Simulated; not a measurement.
**H4O3Si···H2O: density, localisation and related maps**

The calculation's input:

```
crystal:
  periodic: [false, false, false]
  atoms:
    - {symbol: Si, position_ang: [0.083463, -0.546677, -0.993364]}
    - {symbol: O, position_ang: [0.381552, 1.406148, 1.835775]}
    - {symbol: O, position_ang: [-1.242385, -0.768478, -1.921743]}
    - {symbol: O, position_ang: [-0.186806, -1.031157, 0.574471]}
    - {symbol: O, position_ang: [0.522276, 1.006423, -0.889948]}
    - {symbol: H, position_ang: [1.168710, 1.456062, 2.382208]}
    - {symbol: H, position_ang: [1.114750, -1.398406, -1.612206]}
    - {symbol: H, position_ang: [0.137958, 0.468286, 1.796872]}
    - {symbol: H, position_ang: [-1.925779, -0.097098, -1.876877]}
    - {symbol: H, position_ang: [-0.613232, -1.880759, 0.696416]}
    - {symbol: H, position_ang: [0.559592, 1.385757, 0.008297]}
basis:
  gaussian: {orbitals: def2-TZVPP}
hamiltonian: {xc: pbe0, dispersion: d4}
output: {orbitals: {seedname: orbitals}}
```

Launched as:

```sh
dft run in.yaml --threads 8 --pin off --events-out ev --progress --plain --max-ram 19148MiB
```

The product side of a reaction path; geometry: PBE0-D4/def2-TZVP.

The calculation used RKS PBE0-D4/def2-TZVPP.

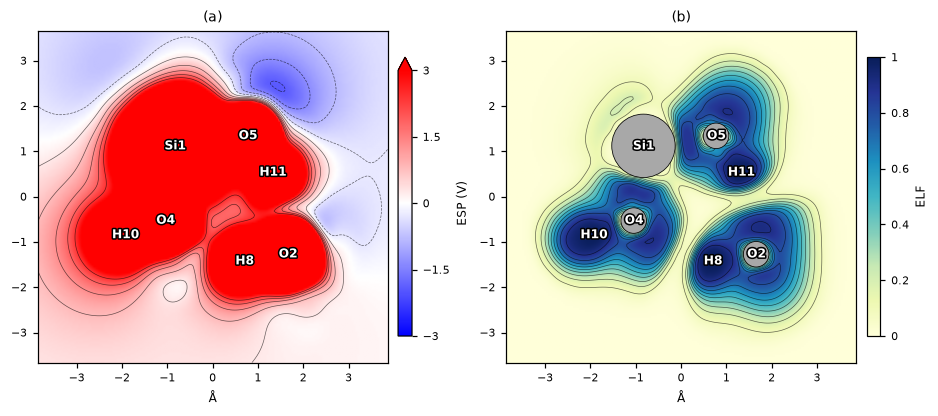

Figure 1. (a) molecular electrostatic potential; (b) ELF on the plane of atoms O4, Si1 and O5. Grey discs cover the atomic cores in the ELF map.

> Interpret the plot.

- Atoms in the plane: Si, O and H.
- O2···H11 (1.84 Å): the ELF dips to about 0.15 between them (by its geometry a hydrogen bond between the two molecules, with no shared pair).
- Si–O (1.62 Å): the ELF peaks at about 0.85 between the atoms (a polar covalent bond).
- O–H (0.96 Å): the ELF climbs to about 1 towards the hydrogen, as it does in any bond to H: a covalent bond by its length.
- Si–O (1.66 Å): the ELF peaks at about 0.90 between the atoms, as expected for a polar covalent bond.
- The ELF also peaks beside O4 and O5, away from the bonds: lone-pair regions.
- Outside the dense part of the complex the potential is most negative (−1.9 V) near O5.

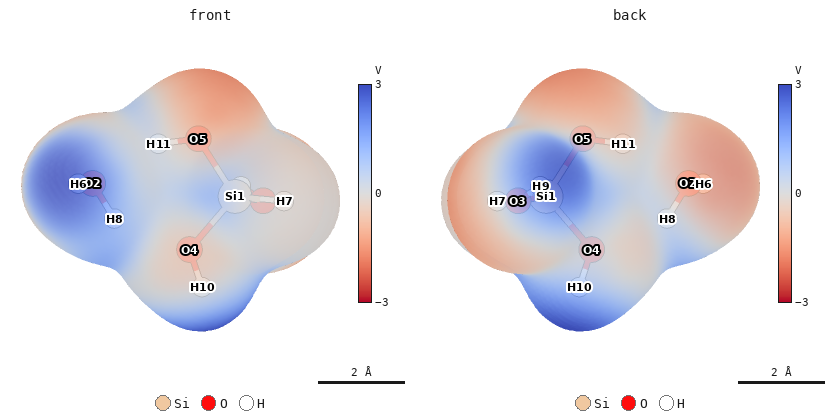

Figure 2. The electrostatic potential painted on the density surface at 0.002 e/bohr³, seen from the front and from behind; red is negative and blue positive.

> Where is the surface potential most negative and most positive?

The most negative region (about −1.6 V, or −37 kcal/mol for a unit charge) lies over O5, the most positive (about +2.9 V, or +67 kcal/mol for a unit charge) over H10. O5 is a likely acceptor of a hydrogen bond.

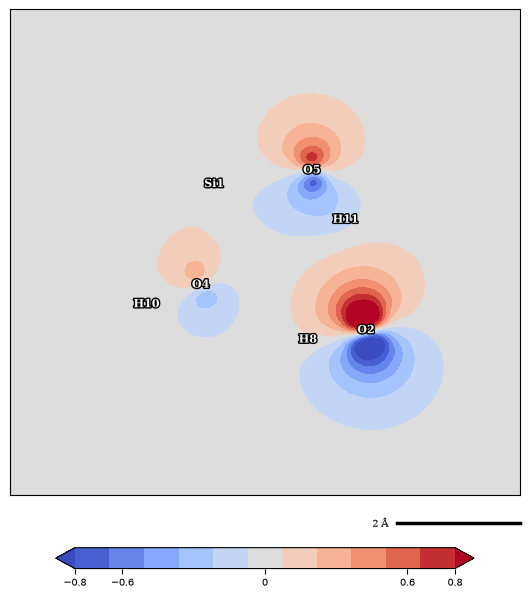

Figure 3. The HOMO−1 on the plane of atoms Si1, O5 and H11 (values in Å⁻³ᐟ²; the overall sign is arbitrary).

> What is the character of this orbital?

By Hirshfeld shares it lies mainly on O2 (about 70 %) and O5 (about 10 %); largely a lone pair of O2. Its energy is −9.28 eV.

The PBE0-D4/def2-TZVPP run behind this (11 atoms in its input) took 1.4 s on 8 threads of Arm Neoverse V1. The host was shared, and the program was a development build.
